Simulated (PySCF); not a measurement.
# GeH4 (SMILES [GeH4]): what the fields show

The calculation's input:

```
{"job": {"kind": "uv", "xc": "PBE0", "basis": "aug-cc-pVTZ", "ip": false, "dynamic": true}, "charge": 0, "multiplicity": 1}
Ge     0.066116     0.213791    -0.164057
H     -0.572144    -0.662184    -1.249939
H      0.617693    -0.679751     0.954647
H     -0.991309     1.162339     0.416013
H      1.209393     1.034818    -0.774456
```

Command:

```sh
OMP_NUM_THREADS=1 python probes_run.py task.json out
```

Geometry: PBE0-D3(BJ)/def2-TZVP.

All numbers below come from PBE0/aug-cc-pVTZ, SCF density, gas phase (PySCF 2.14.0).

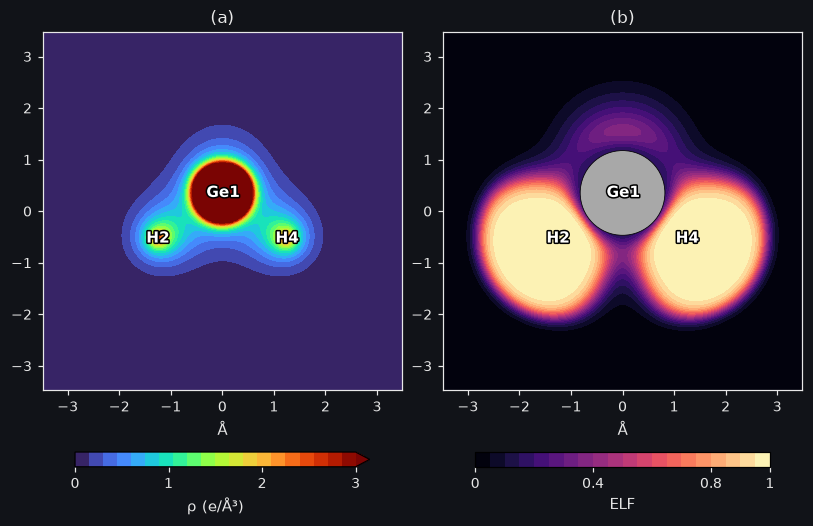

Figure 1. (a) electron density; (b) ELF on the plane of atoms H2, Ge1 and H4. Grey discs cover the atomic cores in the ELF map.

Question: What does the map show?

Answer: The section cuts through Ge and H sites. Ge–H (1.53 Å): the density is about 1.1 e/Å³ at the midpoint; the ELF climbs to about 1 towards the hydrogen.

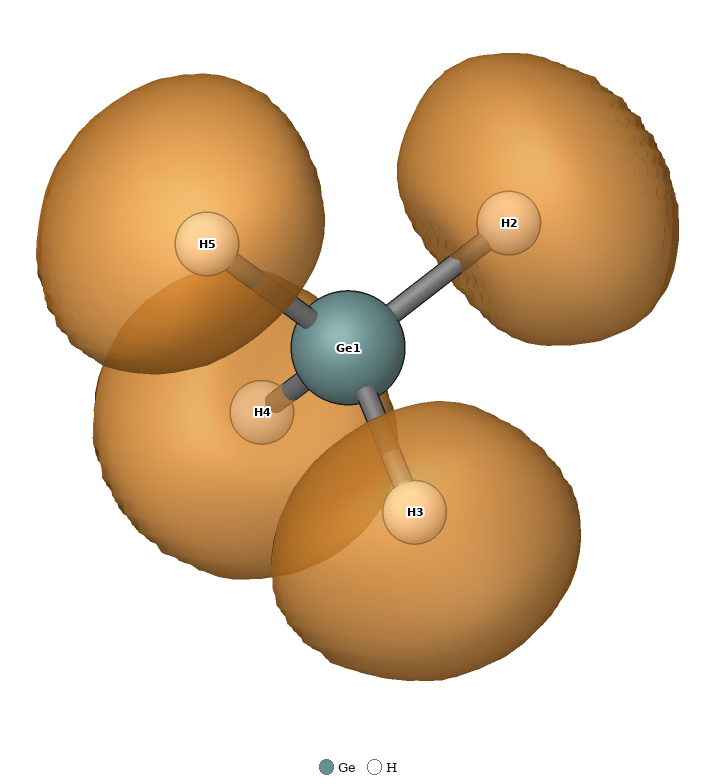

Figure 2. Isosurface of the ELF at 0.85 (orange), seen at a tilt. Core shells and regions of very low density are left out.

Question: Identify the bonds, lone pairs and shells in this picture.

Answer: At this value the surface marks out four regions around hydrogen nuclei.

Run time: the TDDFT PBE0/aug-cc-pVTZ run behind this (5 atoms in its input) took 12 s of wall time on one thread of Arm Neoverse N1, with a peak memory of 0.55 GiB. The host was shared with other jobs.
